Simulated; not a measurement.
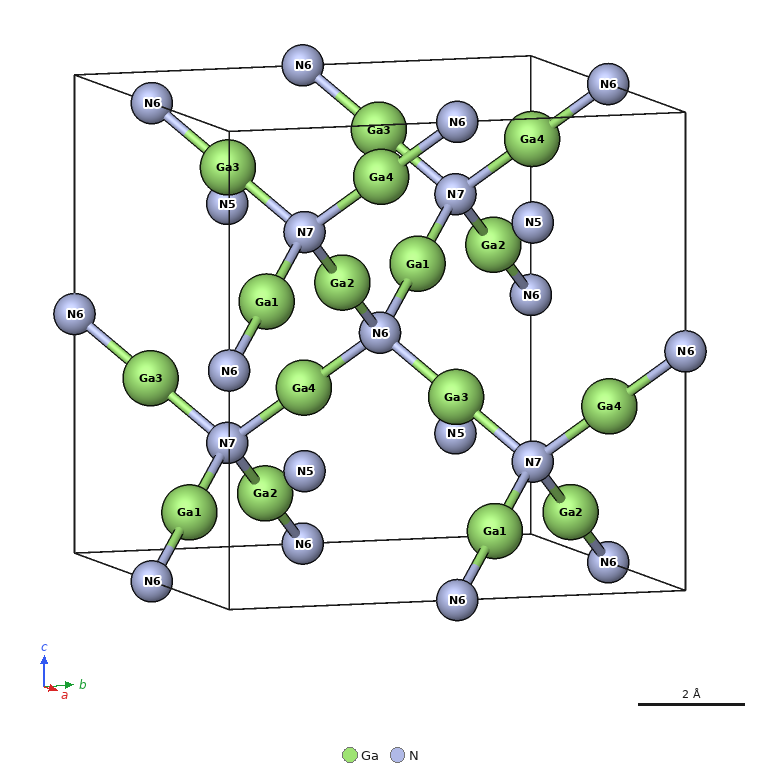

The structure as given in the input (ball-and-stick view of the cell 4 times as large as that of the calculation, set on its symmetry axes, seen slightly off an axis; atoms are numbered from 1 in the order of the input). An atom can appear more than once, as a periodic image.

Geometry relaxation of Ga$_{4}$N$_{3}$ (part 1 of 2)

Ga$_{4}$N$_{3}$ (F-43m, 7 atoms in the cell), computed with DFT PBE, scalar-relativistic, plane waves, PAW, spin-polarised.

The structure was made by a generator, so it may or may not be a known phase. Figures and captions count atoms from 1; the log counts them from 0 in places.

### The input
```yaml
crystal:
  lattice:
    - [0.0, 4.5749399, 4.5749399]
    - [4.5749399, 0.0, 4.5749399]
    - [4.5749399, 4.5749399, 0.0]
  atoms:
    - { symbol: Ga, position: [0.6245816173, 0.126255148, 0.6245816173] }
    - { symbol: Ga, position: [0.6245816173, 0.6245816173, 0.6245816173] }
    - { symbol: Ga, position: [0.126255148, 0.6245816173, 0.6245816173] }
    - { symbol: Ga, position: [0.6245816173, 0.6245816173, 0.126255148] }
    - { symbol: "N", position: [0.25, 0.25, 0.25], spin: 1.99 }
    - { symbol: "N", position: [0.5, 0.5, 0.5] }
    - { symbol: "N", position: [0.75, 0.75, 0.75] }
basis:
  ecutwfc: 420
kpoints:
  mp_grid: { grid: [8, 8, 8] }
hamiltonian:
  xc: pbe
scf:
  occupations: { method: gaussian, width: 0.1 }
output:
  forces: true
  stress: true
  eigenvalues: true
  populations: true
  write_density: true
  write_potential: true
  elf: true
  volumetric_format: npy
magnetization:
  spin_polarized: true
relax:
  adjacent_minimum: "off"
  f_tol: 0.01
  max_steps: 80
  cell: { stress_tol: 0.05 }
```

Launched with:
```bash
dft run input.yaml --threads 1 --pin off --max-ram 2560MiB --backend cpu --events-out ev --progress --plain --runs-dir out
```

### What the program printed
```
Engine: dft, x86_64-unknown-linux-gnu
Pseudopotentials: kind: paw
Pseudopotential: Ga, paw, valence charge 13, recommended cutoff 420 eV (normal), Ga.paw
Pseudopotential: N, paw, valence charge 5, recommended cutoff 420 eV (normal), N.paw
Functional definition: PBE
  parameter kappa = 0.804
  parameter beta = 0.06672455060314922
  exchange = pbe_x(kappa = kappa, mu = beta*pi^2/3)
  correlation = pbe_c(beta = beta)
Crystal: 7 atoms, lattice volume = 191.508 Å³
Basis set: ecut = 420 eV, 3719 PW (Γ), exchange–correlation on 90×90×90 points (8 copies of the dense FFT grid, shifted against one another)
Bands: 42, of which v1, the nominal top of the filled ones, is band 34 counted from 1 (33 counted from 0)
Symmetry: 24 space group operations
Space group: F-43m (ITA 216), of the structure as read, at distance tolerance 5.8e-5 Å
Magnetic group: BNS 216.74 (UNI 1576), of the structure as read, at distance tolerance 5.8e-5 Å
k-points: 29 of 512 (time reversal used)
Non-local potential: Ga, projectors of the file, l = 0: 2, l = 1: 2, l = 2: 3, l = 3: 1
Non-local potential: N, projectors of the file, l = 0: 2, l = 1: 2, l = 2: 1
PAW form: soft (Blöchl's): semilocal exchange-correlation on the pseudo side does not see the compensation charge
PAW one-centre angular grid: Ga, 590 points (default); XC on 64 Gauss nodes
PAW one-centre angular grid: N, 110 points (default); XC on 64 Gauss nodes
Starting moments: Σ|m| = 1.99 μB on 1 of 7 sites
Initial wavefunctions: pseudopotential atomic-orbital guess
Functional: x = pbe(κ = 0.804, μ = 0.2195149727645171), c = pbe(β = 0.06672455060314922)
SCF iter   1: F=—  HF=-16274.450093 eV  |F-HF|=—  |Δ(HF+E_count)|=         —  Δρ=2.79e-2 (↑2.68e-2 ↓2.79e-2)  dr2=7.95e0  dr2_m=2.06e-2  M=1.134 μB ∫|m|=2.884 μB  β_m=1.00  ethr=3.10e-3  ⟨swp⟩=6.3  Hψ=8478  notcnv=0
preconditioner: auto → none  [metal: Δε(μ)=0.021 eV  Ē_g=14.235 eV  σ=0.100 eV  W_gap=0.12  n_scr=50 (ndim 8)  ℏωp=22.0 eV  f_vac=0.192  D(μ)=6.85/eV (n_scr^D=58)  sad-step TF]
SCF iter   2: F=—  HF=-16273.409491 eV  |F-HF|=—  |Δ(HF+E_count)|=    1.04e0  Δρ=1.27e-2 (↑1.27e-2 ↓1.21e-2)  dr2=1.39e0  dr2_m=6.24e-3  M=0.768 μB ∫|m|=2.868 μB  β_m=0.30  ethr=3.10e-3  ⟨swp⟩=2.3  Hψ=3809  notcnv=0  defer=33
SCF iter   3: F=—  HF=-16273.314137 eV  |F-HF|=—  |Δ(HF+E_count)|=   9.54e-2  Δρ=1.38e-2 (↑1.17e-2 ↓1.38e-2)  dr2=2.12e0  dr2_m=8.08e-3  M=0.801 μB ∫|m|=3.333 μB  β_m=1.00  ethr=2.07e-3  ⟨swp⟩=2.1  Hψ=3708  notcnv=0  defer=82
SCF iter   4: F=—  HF=-16273.102869 eV  |F-HF|=—  |Δ(HF+E_count)|=   2.11e-1  Δρ=5.58e-3 (↑4.90e-3 ↓5.58e-3)  dr2=1.51e-1  dr2_m=5.18e-3  M=0.587 μB ∫|m|=3.159 μB  β_m=0.30  ethr=2.07e-3  ⟨swp⟩=2.0  Hψ=3510  notcnv=0  defer=88
SCF iter   5: F=—  HF=-16273.077711 eV  |F-HF|=—  |Δ(HF+E_count)|=   2.52e-2  Δρ=3.33e-3 (↑1.31e-3 ↓3.33e-3)  dr2=6.31e-2  dr2_m=5.05e-3  M=0.550 μB ∫|m|=3.097 μB  β_m=0.30  ethr=2.25e-4  ⟨swp⟩=2.8  Hψ=4716  notcnv=0  defer=98
SCF iter   6: F=—  HF=-16273.079433 eV  |F-HF|=—  |Δ(HF+E_count)|=   1.72e-3  Δρ=1.01e-3 (↑7.57e-4 ↓1.01e-3)  dr2=2.45e-3  dr2_m=1.07e-3  M=0.569 μB ∫|m|=3.136 μB  β_m=1.00  ethr=9.42e-5  ⟨swp⟩=1.9  Hψ=2423  notcnv=0  defer=98
SCF iter   7: F=—  HF=-16273.084280 eV  |F-HF|=—  |Δ(HF+E_count)|=   4.85e-3  Δρ=4.34e-4 (↑4.34e-4 ↓3.34e-4)  dr2=1.17e-3  dr2_m=2.95e-5  M=0.566 μB ∫|m|=3.115 μB  β_m=0.30  ethr=3.65e-6  ⟨swp⟩=2.1  Hψ=3131  notcnv=0  defer=98
SCF iter   8: F=—  HF=-16273.084231 eV  |F-HF|=—  |Δ(HF+E_count)|=   4.92e-5  Δρ=1.50e-4 (↑1.50e-4 ↓1.46e-4)  dr2=2.82e-5  dr2_m=2.56e-5  M=0.566 μB ∫|m|=3.108 μB  β_m=0.30  ethr=1.74e-6  ⟨swp⟩=2.0  Hψ=3281  notcnv=0  defer=98
Mixer restart at iter 8: flushing history
spin-set hold released at iteration 8 (site moments contracting): the magnetisation degrees of freedom join the quasi-Newton model from the next iteration; the mixer history was flushed
SCF iter   9: F=—  HF=-16273.084325 eV  |F-HF|=—  |Δ(HF+E_count)|=   9.46e-5  Δρ=1.31e-4 (↑1.31e-4 ↓1.21e-4)  dr2=1.22e-5  dr2_m=2.20e-5  M=0.566 μB ∫|m|=3.104 μB  β_m=0.63  ethr=4.21e-8  ⟨swp⟩=2.6  Hψ=3925  notcnv=0  defer=101
SCF iter  10: F=—  HF=-16273.084451 eV  |F-HF|=—  |Δ(HF+E_count)|=   1.25e-4  Δρ=2.55e-4 (↑4.83e-5 ↓2.55e-4)  dr2=3.46e-4  dr2_m=2.56e-5  M=0.566 μB ∫|m|=3.086 μB  β_m=0.53  ethr=1.83e-8  ⟨swp⟩=2.3  Hψ=4339  notcnv=0  defer=101
SCF iter  11: F=—  HF=-16273.084436 eV  |F-HF|=—  |Δ(HF+E_count)|=   1.44e-5  Δρ=1.34e-4 (↑1.34e-4 ↓6.54e-5)  dr2=1.45e-4  dr2_m=2.79e-6  M=0.569 μB ∫|m|=3.094 μB  β_m=0.43  ethr=1.83e-8  ⟨swp⟩=3.0  Hψ=4813  notcnv=0  defer=101
SCF iter  12: F=—  HF=-16273.084433 eV  |F-HF|=—  |Δ(HF+E_count)|=   3.06e-6  Δρ=8.56e-5 (↑6.40e-5 ↓8.56e-5)  dr2=2.30e-5  dr2_m=7.36e-6  M=0.567 μB ∫|m|=3.088 μB  β_m=0.40  ethr=1.83e-8  ⟨swp⟩=2.4  Hψ=4350  notcnv=0  defer=101
SCF iter  13: F=—  HF=-16273.084430 eV  |F-HF|=—  |Δ(HF+E_count)|=   3.10e-6  Δρ=6.70e-5 (↑4.28e-5 ↓6.70e-5)  dr2=1.11e-5  dr2_m=4.55e-6  M=0.568 μB ∫|m|=3.085 μB  β_m=0.38  ethr=1.83e-8  ⟨swp⟩=2.0  Hψ=3509  notcnv=0  defer=101
SCF iter  14: F=—  HF=-16273.084433 eV  |F-HF|=—  |Δ(HF+E_count)|=   3.16e-6  Δρ=2.82e-5 (↑1.39e-5 ↓2.82e-5)  dr2=1.15e-6  dr2_m=7.25e-7  M=0.568 μB ∫|m|=3.082 μB  β_m=0.39  ethr=1.66e-8  ⟨swp⟩=2.1  Hψ=2944  notcnv=0  defer=101
SCF iter  15: F=—  HF=-16273.084434 eV  |F-HF|=—  |Δ(HF+E_count)|=   6.92e-7  Δρ=9.62e-6 (↑6.75e-6 ↓9.62e-6)  dr2=1.45e-7  dr2_m=9.49e-8  M=0.569 μB ∫|m|=3.081 μB  β_m=0.40  ethr=1.72e-9  ⟨swp⟩=2.5  Hψ=3925  notcnv=0  defer=101
SCF iter  16: F=—  HF=-16273.084434 eV  |F-HF|=—  |Δ(HF+E_count)|=   1.00e-7  Δρ=4.29e-6 (↑2.90e-6 ↓4.29e-6)  dr2=1.37e-8  dr2_m=2.05e-8  M=0.569 μB ∫|m|=3.080 μB  β_m=0.67  ethr=1.49e-10  ⟨swp⟩=12.7  Hψ=14661  notcnv=0
SCF iter  17: F=-16273.084434 eV  HF=-16273.084434 eV  |F-HF|=2.17e-9  |Δ(HF+E_count)|=   6.08e-8  Δρ=1.49e-6 (↑6.51e-7 ↓1.49e-6)  dr2=9.17e-9  dr2_m=1.60e-9  M=0.569 μB ∫|m|=3.080 μB  ethr=2.05e-11  ⟨swp⟩=7.2  Hψ=12150  notcnv=0
SCF 1 converged in 17 iterations: F = -16273.084434 eV  dr2 = 9.17e-9
  greatest PAW one-centre occupation: 0.995 electrons in one spin orbital (limit 2), on the Ga atom at site 2 (counted from 0), in its partial waves of l = 2
relax step   1: F+E_penalty+E_count = -16273.08443408 eV  Δ(F+E_penalty+E_count) = +0.000e0 eV  max|allowed force component| = 4.259e-4 eV/Å  Δτ_max = 0.0000 Å  P = +0.007 GPa  Ω = 191.508 Å³  (17 SCF iters, dr2 threshold 1.00e-7 eV, accepted)
Initial density: handed on by an earlier stage of this run
Starting moments: Σ|m| = 1.99 μB on 1 of 7 sites; this step starts from the density that it was given
Initial wavefunctions: pseudopotential atomic-orbital guess (no wavefunctions were taken with the density)
iter 1 solved again at ethr=1.28e-7 eV; its pass at ethr=3.10e-3 eV (dr2=8.56e-5 eV) is discarded
SCF iter   1: F=—  HF=-16273.084387 eV  |F-HF|=—  |Δ(HF+E_count)|=         —  Δρ=1.41e-6 (↑8.32e-7 ↓1.41e-6)  dr2=9.34e-9  dr2_m=1.54e-9  M=0.569 μB ∫|m|=3.080 μB  β_m=0.30  ethr=1.28e-7  ⟨swp⟩=3.0  Hψ=15786  notcnv=0
eigensolver tolerance schedule: the retry pair's looser diagonalisation over-reported the residual by 9154.54 of it (diagonalisation noise at 0.61 of the residual, at the tolerance the schedule requests for it); recorded, not acted on — ethr = c·dr2/N_el stays at c = 1.0e-1
preconditioner: auto → none  [metal: Δε(μ)=0.016 eV  Ē_g=13.699 eV  σ=0.100 eV  W_gap=0.09  n_scr=50 (ndim 8)  ℏωp=22.0 eV  f_vac=0.187  D(μ)=5.96/eV (n_scr^D=50)]
SCF iter   2: F=—  HF=-16273.084434 eV  |F-HF|=—  |Δ(HF+E_count)|=   4.68e-5  Δρ=1.96e-6 (↑1.37e-6 ↓1.96e-6)  dr2=4.12e-8  dr2_m=4.74e-10  M=0.569 μB ∫|m|=3.080 μB  β_m=0.30  ethr=1.39e-11  ⟨swp⟩=3.0  Hψ=4739  notcnv=0
SCF iter   3: F=—  HF=-16273.084434 eV  |F-HF|=—  |Δ(HF+E_count)|=   2.72e-9  Δρ=1.07e-6 (↑4.54e-7 ↓1.07e-6)  dr2=3.79e-9  dr2_m=8.99e-10  M=0.569 μB ∫|m|=3.080 μB  β_m=0.41  ethr=1.39e-11  ⟨swp⟩=2.0  Hψ=3099  notcnv=0
SCF iter   4: F=—  HF=-16273.084434 eV  |F-HF|=—  |Δ(HF+E_count)|=   3.83e-9  Δρ=9.56e-7 (↑9.56e-7 ↓6.98e-7)  dr2=6.32e-9  dr2_m=1.33e-10  M=0.569 μB ∫|m|=3.080 μB  β_m=0.41  ethr=5.66e-12  ⟨swp⟩=2.1  Hψ=4419  notcnv=0
SCF iter   5: F=—  HF=-16273.084434 eV  |F-HF|=—  |Δ(HF+E_count)|=  6.38e-10  Δρ=3.79e-7 (↑3.79e-7 ↓3.37e-7)  dr2=1.01e-9  dr2_m=5.74e-11  M=0.569 μB ∫|m|=3.080 μB  β_m=0.44  ethr=5.66e-12  ⟨swp⟩=2.0  Hψ=2915  notcnv=0
SCF iter   6: F=—  HF=-16273.084434 eV  |F-HF|=—  |Δ(HF+E_count)|=  8.37e-11  Δρ=2.60e-7 (↑2.25e-7 ↓2.60e-7)  dr2=4.71e-10  dr2_m=3.40e-11  M=0.569 μB ∫|m|=3.080 μB  β_m=0.39  ethr=1.51e-12  ⟨swp⟩=2.4  Hψ=3530  notcnv=0
SCF iter   7: F=—  HF=-16273.084434 eV  |F-HF|=—  |Δ(HF+E_count)|=  5.09e-11  Δρ=1.60e-7 (↑1.43e-7 ↓1.60e-7)  dr2=1.02e-10  dr2_m=2.51e-11  M=0.569 μB ∫|m|=3.080 μB  β_m=0.53  ethr=1.00e-12  ⟨swp⟩=1.9  Hψ=2597  notcnv=0
SCF iter   8: F=—  HF=-16273.084434 eV  |F-HF|=—  |Δ(HF+E_count)|=  2.55e-11  Δρ=1.21e-7 (↑9.58e-8 ↓1.21e-7)  dr2=7.62e-11  dr2_m=8.62e-12  M=0.569 μB ∫|m|=3.080 μB  β_m=0.53  ethr=1.00e-12  ⟨swp⟩=5.4  Hψ=10204  notcnv=0
SCF iter   9: F=-16273.084434 eV  HF=-16273.084434 eV  |F-HF|=5.09e-11  |Δ(HF+E_count)|=  2.00e-11  Δρ=8.79e-8 (↑8.79e-8 ↓7.34e-8)  dr2=5.91e-11  dr2_m=1.89e-12  M=0.569 μB ∫|m|=3.080 μB  ethr=1.00e-12  ⟨swp⟩=5.0  Hψ=8787  notcnv=0
SCF 2 converged in 9 iterations: F = -16273.084434 eV  dr2 = 5.91e-11
  greatest PAW one-centre occupation: 0.995 electrons in one spin orbital (limit 2), on the Ga atom at site 0 (counted from 0), in its partial waves of l = 2
relax step   2: F+E_penalty+E_count = -16273.08443409 eV  Δ(F+E_penalty+E_count) = -7.685e-9 eV  max|allowed force component| = 4.267e-4 eV/Å  Δτ_max = 0.0000 Å  P = +0.007 GPa  Ω = 191.508 Å³  stress off target by 7.24e-3 GPa  SCF on the basis re-selected at this cell (its energy is not comparable with the rows above)  (9 SCF iters)
```

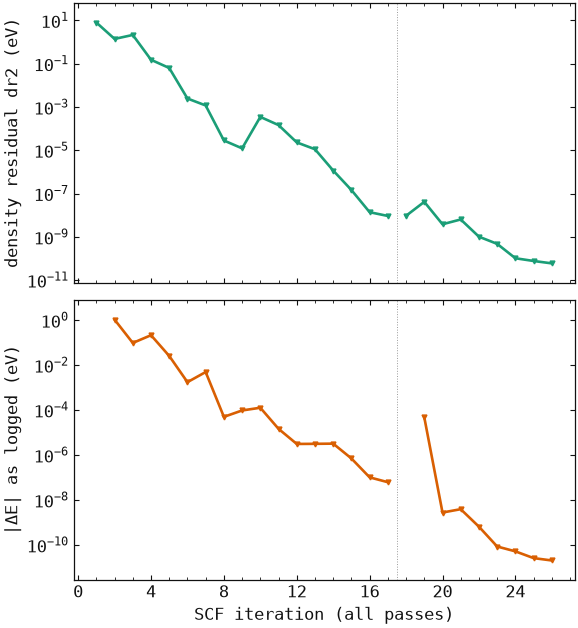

Convergence of the self-consistent field: density residual dr2 and size of the energy change against the SCF iteration. The dotted lines part the SCF passes of the relaxation: geometry steps, rejected trials and re-solves on a re-selected basis. The passes take 17 and 9 iterations.

```
basis re-selected at this cell: Δ(F+E_penalty+E_count) = -7.685e-9 eV, ΔP = +0.000 GPa vs the last step (what re-selecting the basis moved, of the pressure what is left beyond the Pulay correction that the steps carried, after the strain that the cell walked since its last selection, with what the two solves' SCF thresholds leave and, on support functions, any second-order correction that the steps lacked; it is no measure of the basis error at this ecutwfc). This SCF's stress stands 7.24e-3 GPa from its target on what of the cell is left free (relax.cell.stress_tol is 5.00e-2 GPa) and its largest allowed force component is 4.27e-4 eV/Å (relax.f_tol is 1.00e-2 eV/Å): within both
SCF converged after 9 iterations
Magnetization: 0.5687 μB (33.7843 up, 33.2157 down)
Absolute magnetization: 3.0726 μB (∫|ρ↑−ρ↓|, with the PAW one-centre terms)
Spin contamination: 0.9712 ħ² per cell (⟨S²⟩ above its minimum at these occupations)
```

Timing: the PBE cell relaxation behind this (7 atoms in its input) needed 90 s (wall time) on one thread of Intel Xeon at 2.7 GHz, with a peak memory of 0.67 GiB. The host was shared with other jobs. The program was a development build.
